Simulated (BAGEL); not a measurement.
**C3H4OS (SMILES C#CS(C)=O) at 3 levels**

Wanted: a comparison of 3 runs (HF/3-21G, HF/6-31G*, HF/cc-pVDZ) of C3H4OS. 

Program for the calculation: BAGEL 1.2.2.

3 further runs of the same task are left out: 1 that didn't finish, 2 set aside as unsound or not needed.

## 1. Starting point

C3H4OS has 9 atoms, charge 0, and is taken as a singlet. As SMILES, `C#CS(C)=O`. The C4–H7 distance was set to 1.634 Å, away from the relaxed value. At this shape a bond of the SMILES string is far longer than usual.

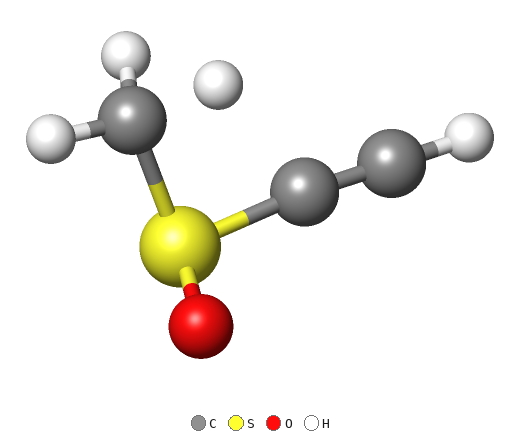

The structure, seen from a chosen angle (carbon grey, sulfur yellow, oxygen red, hydrogen white).

## 2. A single-point energy at HF/3-21G (density fitting with qzvpp-jkfit) (run 1)

input.json reads:

```json
{ "bagel": [

{
  "title": "molecule",
  "basis": "3-21g",
  "df_basis": "qzvpp-jkfit",
  "angstrom": true,
  "geometry": [
    { "atom": "C", "xyz": [      -2.246399,       0.206949,       0.307755 ] },
    { "atom": "C", "xyz": [      -1.224699,       0.467449,      -0.271345 ] },
    { "atom": "S", "xyz": [       0.134301,       0.999949,      -1.199645 ] },
    { "atom": "C", "xyz": [       1.063601,      -0.533451,      -1.017645 ] },
    { "atom": "O", "xyz": [       0.858501,       2.042649,      -0.454845 ] },
    { "atom": "H", "xyz": [      -3.142099,      -0.029751,       0.834355 ] },
    { "atom": "H", "xyz": [       1.362100,      -0.785900,       0.568900 ] },
    { "atom": "H", "xyz": [       0.492001,      -1.354651,      -1.451045 ] },
    { "atom": "H", "xyz": [       1.995501,      -0.386151,      -1.564345 ] }
  ]
},

{
  "title": "hf"
},

{
  "title": "print",
  "file": "orbitals.molden",
  "orbitals": true
}

]}
```

Command:

```bash
$ BAGEL_NUM_THREADS=1 BAGEL input.json > input.out
```

The program printed:

```text
* using 1 threads per process

  ===============================================================
  ===============================================================

  *** Geometry ***

  { "atom" : "C", "xyz" : [     -4.245079,      0.391077,      0.581573 ] },
  { "atom" : "C", "xyz" : [     -2.314346,      0.883351,     -0.512768 ] },
  { "atom" : "S", "xyz" : [      0.253792,      1.889630,     -2.267000 ] },
[... 5 lines of this table left out ...]
  { "atom" : "H", "xyz" : [      3.770950,     -0.729720,     -2.956184 ] },

  Number of auxiliary basis functions:      502

  Since a DF basis is specified, we compute 2- and 3-index integrals:
    o Being stored without compression. Storage requirement is 0.013 GB

  Number of basis functions:       57
  Number of electrons      :       46

    * METHOD: MOLECULE                             0.19

  *** RHF ***

  === Nuclear Repulsion ===
   212.1510728510

      * DIIS with orbital gradients will be used.

  === RHF iteration (3-21g) ===
      0       -584.78431578          0.02308178           0.05
      1       -584.88169776          0.01797329           0.05
      2       -584.97685958          0.00280282           0.05
[... 16 lines of this table left out ...]
     19       -584.98053067          0.00000001           0.05
    * SCF iteration converged.

    * Permanent dipole moment:
           (    0.798999,     1.531093,     0.404044) a.u.

    * METHOD: HF                                   1.07

    * METHOD: PRINT                                0.01

  ===============================================================
```

It took 1.4 s on 1 thread of Arm Neoverse V2, shared host; peak memory 0.092 GiB.

## 3. The energy at HF/6-31G(d) (density fitting with qzvpp-jkfit, spherical functions) (run 2)

hf.json reads:

```json
{ "bagel": [

{
  "title": "molecule",
  "basis": "6-31gs.json",
  "df_basis": "qzvpp-jkfit",
  "angstrom": true,
  "geometry": [
    { "atom": "C", "xyz": [   -2.246399,    0.206949,    0.307755 ] },
    { "atom": "C", "xyz": [   -1.224699,    0.467449,   -0.271345 ] },
    { "atom": "S", "xyz": [    0.134301,    0.999949,   -1.199645 ] },
    { "atom": "C", "xyz": [    1.063601,   -0.533451,   -1.017645 ] },
    { "atom": "O", "xyz": [    0.858501,    2.042649,   -0.454845 ] },
    { "atom": "H", "xyz": [   -3.142099,   -0.029751,    0.834355 ] },
    { "atom": "H", "xyz": [    1.362100,   -0.785900,    0.568900 ] },
    { "atom": "H", "xyz": [    0.492001,   -1.354651,   -1.451045 ] },
    { "atom": "H", "xyz": [    1.995501,   -0.386151,   -1.564345 ] }
  ]
},
{
  "title": "hf"
},
{
  "title": "print",
  "file": "orbitals.molden",
  "orbitals": true
}

]}
```

The basis set 6-31G* is read from a file made from the Basis Set Exchange's data (not shown).

Command:

```bash
$ BAGEL_NUM_THREADS=1 BAGEL hf.json > hf.out
```

The program printed:

```text
* using 1 threads per process

  ===============================================================
  ===============================================================

  *** Geometry ***

  { "atom" : "C", "xyz" : [     -4.245079,      0.391077,      0.581573 ] },
  { "atom" : "C", "xyz" : [     -2.314346,      0.883351,     -0.512768 ] },
  { "atom" : "S", "xyz" : [      0.253792,      1.889630,     -2.267000 ] },
[... 5 lines of this table left out ...]
  { "atom" : "H", "xyz" : [      3.770950,     -0.729720,     -2.956184 ] },

  Number of auxiliary basis functions:      502

  Since a DF basis is specified, we compute 2- and 3-index integrals:
    o Being stored without compression. Storage requirement is 0.027 GB

  Number of basis functions:       82
  Number of electrons      :       46

    * METHOD: MOLECULE                             0.26

  *** RHF ***

  === Nuclear Repulsion ===
   212.1510728510

      * DIIS with orbital gradients will be used.

  === RHF iteration (6-31gs.json) ===
      0       -587.79683902          0.02132219           0.08
      1       -587.91655054          0.01662295           0.08
      2       -588.05894677          0.00267812           0.08
[... 16 lines of this table left out ...]
     19       -588.06384302          0.00000001           0.08
    * SCF iteration converged.

    * Permanent dipole moment:
           (    0.757482,     1.467040,     0.380458) a.u.

    * METHOD: HF                                   1.72

    * METHOD: PRINT                                0.01

  ===============================================================
```

Run time: 2.1 s. Hardware: 1 thread of Arm Neoverse V2, shared host; peak memory 0.12 GiB.

## 4. A single-point energy at HF/cc-pVDZ (density fitting with qzvpp-jkfit) (run 3)

input.json reads:

```json
{ "bagel" : [

{
  "title" : "molecule",
  "basis" : "cc-pvdz.json",
  "df_basis" : "qzvpp-jkfit",
  "angstrom" : "true",
  "geometry" : [
    { "atom" : "C", "xyz" : [      -2.246399,       0.206949,       0.307755 ] },
    { "atom" : "C", "xyz" : [      -1.224699,       0.467449,      -0.271345 ] },
    { "atom" : "S", "xyz" : [       0.134301,       0.999949,      -1.199645 ] },
    { "atom" : "C", "xyz" : [       1.063601,      -0.533451,      -1.017645 ] },
    { "atom" : "O", "xyz" : [       0.858501,       2.042649,      -0.454845 ] },
    { "atom" : "H", "xyz" : [      -3.142099,      -0.029751,       0.834355 ] },
    { "atom" : "H", "xyz" : [       1.362100,      -0.785900,       0.568900 ] },
    { "atom" : "H", "xyz" : [       0.492001,      -1.354651,      -1.451045 ] },
    { "atom" : "H", "xyz" : [       1.995501,      -0.386151,      -1.564345 ] }
  ]
},

{
  "title" : "hf",
  "charge" : 0
},

{
  "title" : "print",
  "file" : "orbitals.molden",
  "orbitals" : "true"
}

]}
```

The basis set cc-pVDZ is read from a file made from the Basis Set Exchange's data (not shown).

Command:

```bash
$ BAGEL_NUM_THREADS=1 BAGEL input.json > input.out
```

The program printed:

```text
* using 1 threads per process

  ===============================================================
  ===============================================================

  *** Geometry ***

  { "atom" : "C", "xyz" : [     -4.245079,      0.391077,      0.581573 ] },
  { "atom" : "C", "xyz" : [     -2.314346,      0.883351,     -0.512768 ] },
  { "atom" : "S", "xyz" : [      0.253792,      1.889630,     -2.267000 ] },
[... 5 lines of this table left out ...]
  { "atom" : "H", "xyz" : [      3.770950,     -0.729720,     -2.956184 ] },

  Number of auxiliary basis functions:      502

  Since a DF basis is specified, we compute 2- and 3-index integrals:
    o Being stored without compression. Storage requirement is 0.035 GB

  Number of basis functions:       94
  Number of electrons      :       46

    * METHOD: MOLECULE                             0.26

  *** RHF ***

  === Nuclear Repulsion ===
   212.1510728510

      * DIIS with orbital gradients will be used.

  === RHF iteration (cc-pvdz.json) ===
      0       -587.80609541          0.01722448           0.09
      1       -587.94221222          0.01336115           0.09
      2       -588.08408806          0.00243103           0.09
[... 16 lines of this table left out ...]
     19       -588.08968296          0.00000001           0.09
    * SCF iteration converged.

    * Permanent dipole moment:
           (    0.713675,     1.448154,     0.405661) a.u.

    * METHOD: HF                                   2.01

    * METHOD: PRINT                                0.02

  ===============================================================
```

Wall time 2.5 s (1 thread of Arm Neoverse V2, shared host); peak memory 0.14 GiB.

## 5. Overview of the runs

```tsv
run	level	energy (Eh)	dipole moment (D)	HOMO energy (eV)	LUMO energy (eV)	wall time
1	HF/3-21G (density fitting with qzvpp-jkfit)	-584.980531	4.51	-9.79	3.22	1.4 s
2	HF/6-31G* (density fitting with qzvpp-jkfit, spherical functions)	-588.063843	4.31	-10.09	2.89	2.1 s
3	HF/cc-pVDZ (density fitting with qzvpp-jkfit)	-588.089683	4.23	-10.07	2.61	2.5 s
```

## 6. Results

```
            quantity          value
 run 3: total energy  -588.08968 Eh
run 3: dipole moment         4.23 D
  run 3: HOMO energy      -10.07 eV
  run 3: LUMO energy        2.61 eV
run 3: HOMO–LUMO gap       12.68 eV
```

The dipole moment (its size) runs from 4.23 D (HF/cc-pVDZ) to 4.51 D (HF/3-21G). The HOMO–LUMO gap runs from 12.68 eV (HF/cc-pVDZ) to 13.01 eV (HF/3-21G). All runs together took 6 s, the longest 2.5 s.
